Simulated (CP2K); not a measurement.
**HF/3-21G run of C3H10Si (trimethylsilane)**

What is the vertical ionisation energy of C3H10Si (trimethylsilane) at HF/3-21G? 

Program for the calculation: CP2K 2026.2.

3 further runs of the same task are left out: 2 that didn't finish, 1 set aside as unsound or not needed.

## 1. The molecule

The species is C3H10Si (14 atoms), meant as a singlet with charge 0. SMILES: `C[SiH](C)C`. Geometry: relaxed at PBE0-D4/def2-TZVP.

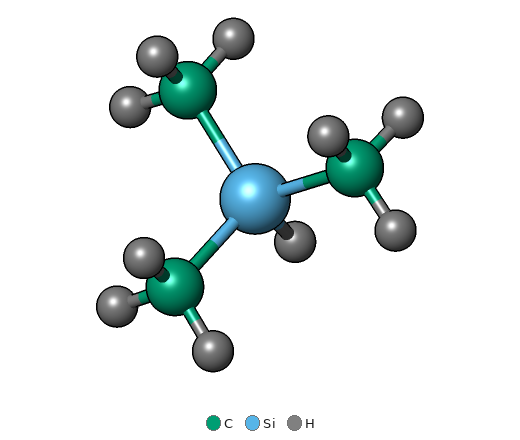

The structure, seen from a chosen angle (carbon teal, silicon blue, hydrogen grey).

## 2. A single-point energy at HF/3-21G

The input, calc.inp:

```
&GLOBAL
 PROJECT_NAME calc
 RUN_TYPE ENERGY
 PRINT_LEVEL MEDIUM
&END GLOBAL

&FORCE_EVAL
 METHOD QUICKSTEP
 &DFT
  BASIS_SET_FILE_NAME ./3_21g.basis
  POTENTIAL_FILE_NAME POTENTIAL
  &QS
   METHOD GAPW
   EPS_DEFAULT 1.0E-10
  &END QS
  &MGRID
   CUTOFF 280
   REL_CUTOFF 50
   NGRIDS 4
  &END MGRID
  &POISSON
   PERIODIC NONE
   POISSON_SOLVER MULTIPOLE
  &END POISSON
  &SCF
   SCF_GUESS ATOMIC
   EPS_SCF 1.0E-07
   MAX_SCF 150
   ADDED_MOS 10
   &DIAGONALIZATION
    ALGORITHM STANDARD
   &END DIAGONALIZATION
   &MIXING
    METHOD DIRECT_P_MIXING
    ALPHA 0.4
   &END MIXING
  &END SCF
  &XC
   &XC_FUNCTIONAL NONE
   &END XC_FUNCTIONAL
   &HF
    FRACTION 1
    &SCREENING
     EPS_SCHWARZ 1.0E-10
    &END SCREENING
    &MEMORY
     MAX_MEMORY 1050
    &END MEMORY
   &END HF
  &END XC
  &PRINT
   &MOMENTS
    PERIODIC F
    REFERENCE COM
    MAX_MOMENT 1
   &END MOMENTS
   &MO ON
    ENERGIES T
    OCCUPATION_NUMBERS T
    NDIGITS 6
    &EACH
     QS_SCF 0
    &END EACH
    ADD_LAST NUMERIC
   &END MO
   &LOWDIN ON
   &END LOWDIN
   &HIRSHFELD OFF
   &END HIRSHFELD
  &END PRINT
 &END DFT
 &SUBSYS
  &CELL
   ABC 10.9 11.5 10.7
   PERIODIC NONE
  &END CELL
  &COORD
   C      4.422750     6.989800     4.283950
   Si     5.040750     5.892600     5.671250
   C      6.618950     6.591300     6.400150
   C      5.328250     4.150500     5.044750
   H      3.491450     6.604400     3.861450
   H      4.233650     8.005900     4.639250
   H      5.157950     7.048500     3.476450
   H      4.000050     5.847900     6.742750
   H      7.408550     6.640700     5.645150
   H      6.981350     5.970700     7.223550
   H      6.461350     7.601300     6.786650
   H      4.410750     3.723200     4.632550
   H      6.086450     4.139900     4.256650
   H      5.671450     3.494100     5.848350
  &END COORD
  &KIND C
   BASIS_SET 3-21G
   POTENTIAL ALL
   LEBEDEV_GRID 194
   RADIAL_GRID 100
  &END KIND
  &KIND Si
   BASIS_SET 3-21G
   POTENTIAL ALL
   LEBEDEV_GRID 194
   RADIAL_GRID 100
  &END KIND
  &KIND H
   BASIS_SET 3-21G
   POTENTIAL ALL
   LEBEDEV_GRID 194
   RADIAL_GRID 100
  &END KIND
 &END SUBSYS
&END FORCE_EVAL
```

Command:

```bash
$ OMP_NUM_THREADS=1 cp2k.psmp -i calc.inp -o calc.out
```

The log of the run:

```text
CP2K| version string:                                       CP2K version 2026.2
[...]
 GLOBAL| Method name                                                        CP2K
[...]
 GLOBAL| Run type                                                         ENERGY
[...]
 DFT| Spin restricted Kohn-Sham (RKS) calculation                            RKS
 DFT| Multiplicity                                                             1
[...]
 DFT| Charge                                                                   0
[...]
 QS| Method:                                                                GAPW
[...]
 QS| Density cutoff [a.u.]:                                                140.0
[...]
 QS| Relative density cutoff [a.u.]:                                        25.0
[...]
                             - Atoms:                                         14
[...]
                             - Spherical basis functions:                     60
[...]
 Number of electrons:                                                         42
[...]
     1 P_Mix/Diag. 0.40E+00    1.1     0.53112626      -407.3027396938 -4.07E+02
[...]
    14 DIIS/Diag.  0.36E-07    0.4     0.00000001      -406.2055138136 -1.14E-13
  *** SCF run converged in    14 steps ***
[...]
  Overlap energy of the core charge distribution:               0.00000733063900
  Self energy of the core charge distribution:               -227.10338669057509
  Core Hamiltonian energy:                                   -176.75258826375875
  Hartree energy:                                              75.63686916513907
  Exchange-correlation energy:                                  0.00000000000000
  Hartree-Fock Exchange energy:                               -39.40373567883100
[...]
                     Mulliken Population Analysis
 #  Atom  Element  Kind  Atomic population                           Net charge
       1     C        1          7.081425                             -1.081425
       2     Si       2         12.422039                              1.577961
       3     C        1          7.081408                             -1.081408
       4     C        1          7.081433                             -1.081433
       5     H        3          0.787517                              0.212483
       6     H        3          0.787475                              0.212525
       7     H        3          0.791923                              0.208077
       8     H        3          1.232890                             -0.232890
       9     H        3          0.791909                              0.208091
      10     H        3          0.787545                              0.212455
      11     H        3          0.787478                              0.212522
      12     H        3          0.787463                              0.212537
[...]
  Dipole moment [Debye]
    X=  0.3883574E+00 Y=  0.1673476E-01 Z= -0.3995694E+00  Total=      0.5574560
 ENERGY| Total FORCE_EVAL ( QS ) energy [hartree]           -406.205513813553353
[...]
```

Wall time 6.9 s (1 thread of Arm Neoverse V1, shared host); peak memory 0.64 GiB.

## 3. The doublet cation, same level

The input, gas.inp:

```
&GLOBAL
 PROJECT gas
 RUN_TYPE ENERGY
 PRINT_LEVEL MEDIUM
&END GLOBAL
&FORCE_EVAL
 METHOD QUICKSTEP
 &DFT
  BASIS_SET_FILE_NAME ./3_21g.basis
  POTENTIAL_FILE_NAME POTENTIAL
  CHARGE 1
  MULTIPLICITY 2
  UNRESTRICTED_KOHN_SHAM T
  &QS
   METHOD GAPW
   EPS_DEFAULT 1.0E-10
  &END QS
  &MGRID
   CUTOFF 280
   REL_CUTOFF 50
   NGRIDS 4
  &END MGRID
  &POISSON
   PERIODIC NONE
   POISSON_SOLVER MULTIPOLE
  &END POISSON
  &SCF
   SCF_GUESS ATOMIC
   EPS_SCF 1.0E-06
   MAX_SCF 30
   &OT
    MINIMIZER DIIS
    PRECONDITIONER FULL_ALL
   &END OT
   &OUTER_SCF
    EPS_SCF 1.0E-06
    MAX_SCF 5
   &END OUTER_SCF
  &END SCF
  &XC
   &XC_FUNCTIONAL NONE
   &END XC_FUNCTIONAL
   &HF
    FRACTION 1
    &SCREENING
     EPS_SCHWARZ 1.0E-10
    &END SCREENING
    &MEMORY
     MAX_MEMORY 1050
    &END MEMORY
   &END HF
  &END XC
  &PRINT
   &MOMENTS
    PERIODIC F
    REFERENCE COM
    MAX_MOMENT 1
   &END MOMENTS
   &MO_CUBES
    NLUMO 1
    NHOMO -1
    WRITE_CUBE F
   &END MO_CUBES
   &LOWDIN ON
   &END LOWDIN
   &HIRSHFELD OFF
   &END HIRSHFELD
   &MO_MOLDEN ON
    NDIGITS 8
    NLUMO 1
   &END MO_MOLDEN
  &END PRINT
 &END DFT
 &SUBSYS
  &CELL
   ABC 10.9 11.5 10.7
   PERIODIC NONE
  &END CELL
  &COORD
   UNIT bohr
   C     -1.8080900     2.0458175    -1.9622916
   Si    -0.6402392    -0.0275900     0.6593254
   C      2.3421266     1.2927616     2.0367468
   C     -0.0969430    -3.3196819    -0.5245880
   H     -3.5679919     1.3175171    -2.7607009
   H     -2.1654372     3.9659682    -1.2908719
   H     -0.4187633     2.1567444    -3.4882455
   H     -2.6068772    -0.1120608     2.6841670
   H      3.8342543     1.3861141     0.6100036
   H      3.0269633     0.1199976     3.5927473
   H      2.0443057     3.2013850     2.7671260
   H     -1.8307667    -4.1271619    -1.3035331
   H      1.3358474    -3.3397130    -2.0138811
   H      0.5516111    -4.5600981     0.9939959
  &END COORD
  &TOPOLOGY
   &CENTER_COORDINATES
   &END CENTER_COORDINATES
  &END TOPOLOGY
  &KIND C
   BASIS_SET 3-21G
   POTENTIAL ALL
   LEBEDEV_GRID 194
   RADIAL_GRID 100
  &END KIND
  &KIND Si
   BASIS_SET 3-21G
   POTENTIAL ALL
   LEBEDEV_GRID 194
   RADIAL_GRID 100
  &END KIND
  &KIND H
   BASIS_SET 3-21G
   POTENTIAL ALL
   LEBEDEV_GRID 194
   RADIAL_GRID 100
  &END KIND
 &END SUBSYS
&END FORCE_EVAL
```

Command:

```bash
$ OMP_NUM_THREADS=1 cp2k.psmp -i gas.inp -o gas.out
```

The log of the run (excerpt; [...] marks lines left out):

```text
CP2K| version string:                                       CP2K version 2026.2
[...]
 GLOBAL| Method name                                                        CP2K
[...]
 GLOBAL| Run type                                                         ENERGY
[...]
 DFT| Spin unrestricted (spin-polarized) Kohn-Sham calculation               UKS
 DFT| Multiplicity                                                             2
[...]
 DFT| Charge                                                                   1
[...]
 QS| Method:                                                                GAPW
[...]
 QS| Density cutoff [a.u.]:                                                140.0
[...]
 QS| Relative density cutoff [a.u.]:                                        25.0
[...]
                             - Atoms:                                         14
[...]
                             - Spherical basis functions:                     60
[...]
 Number of electrons:                                                         21
[...]
     1 OT DIIS     0.15E+00    1.2     0.22087640      -387.4191492781 -3.87E+02
[...]
    23 OT DIIS     0.15E+00    0.6     0.00000084      -405.8273164006 -1.03E-09
  *** SCF run converged in    23 steps ***
[...]
  Overlap energy of the core charge distribution:               0.00000733064028
  Self energy of the core charge distribution:               -227.10338669057509
  Core Hamiltonian energy:                                   -177.05480686343989
  Hartree energy:                                              75.98193619922287
  Exchange-correlation energy:                                  0.00000000000000
  Hartree-Fock Exchange energy:                               -39.08256360486395
[...]
                     Mulliken Population Analysis
 #  Atom  Element  Kind  Atomic population (alpha,beta) Net charge  Spin moment
       1     C        1         3.911847     3.066259    -0.978106     0.845588
       2     Si       2         6.253207     6.236429     1.510364     0.016778
       3     C        1         3.591985     3.508472    -1.100457     0.083513
       4     C        1         3.592163     3.509255    -1.101418     0.082908
[...]
  Dipole moment [Debye]
    X= -0.1360237E+01 Y=  0.1954961E+01 Z= -0.2219901E+01  Total=      3.2557757
[...]
 HOMO - LUMO gap [eV] :    7.881561
 ENERGY| Total FORCE_EVAL ( QS ) energy [hartree]           -405.827316400581367
[...]
```

It took 36 s on 1 thread of Arm Neoverse V1, shared host; peak memory 0.67 GiB.

## 4. What came out

Level: HF/3-21G.

| quantity | value |
| --- | --- |
| singlet C3H10Si: total energy | -406.20551 Eh |
| singlet C3H10Si: dipole moment | 0.56 D |
| singlet C3H10Si: HOMO energy | -11.64 eV |
| singlet C3H10Si: LUMO energy | 6.23 eV |
| singlet C3H10Si: HOMO–LUMO gap | 17.87 eV |
| doublet cation: total energy | -405.82732 Eh |
| doublet cation: HOMO energy (highest over α and β) | -16.82 eV |
| doublet cation: LUMO energy (lowest over α and β) | -8.94 eV |
| doublet cation: ⟨S²⟩ | 0.760 |
| vertical ionisation energy (to the doublet cation) | 10.291 eV |

In words: The vertical ionisation energy comes to 10.29 eV (993 kJ/mol). −ε(HOMO) before ionisation, 11.64 eV, is 1.35 eV above this ionisation energy.
